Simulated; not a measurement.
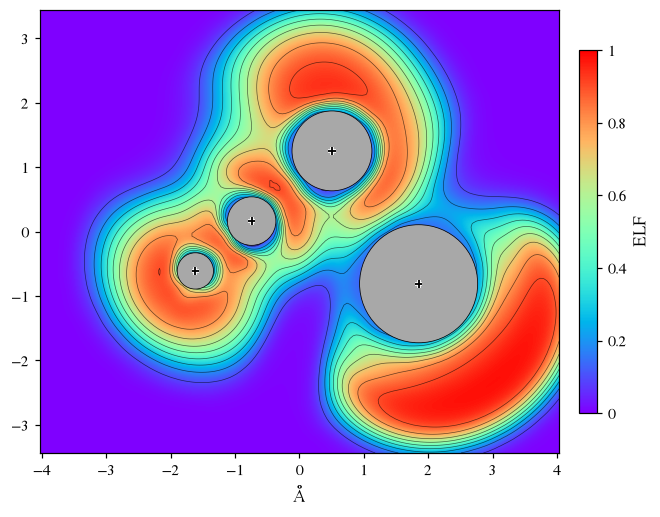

The electron localisation function on a plane through atoms (crosses mark nuclei in the plane; grey discs cover the cores).

The calculation used isolated molecule in a Gaussian basis; Kohn-Sham density functional theory, functional PBE0.

Candidates:
A. C₂H₆FIn (SMILES C[CH2][InH][F])
B. CGaOP (SMILES O=C=[P][Ga])
C. C₂H₂P (SMILES C#C[PH]) (doublet)

Q: Which candidate gave the map?

A: Candidate B: CGaOP on the molecular plane, which holds C, Ga, O and P. C–O (1.17 Å): the ELF peaks at about 0.85 between the atoms: a short, multiple covalent bond. C–P (1.66 Å): the ELF peaks at about 0.90 between the atoms; a covalent bond.

Time and hardware: 3 timed runs behind this took 6.3 to 8.7 s of wall time each, on 1 to 2 threads of Arm Neoverse V1 or Arm Neoverse V2. Shared hosts; development build.
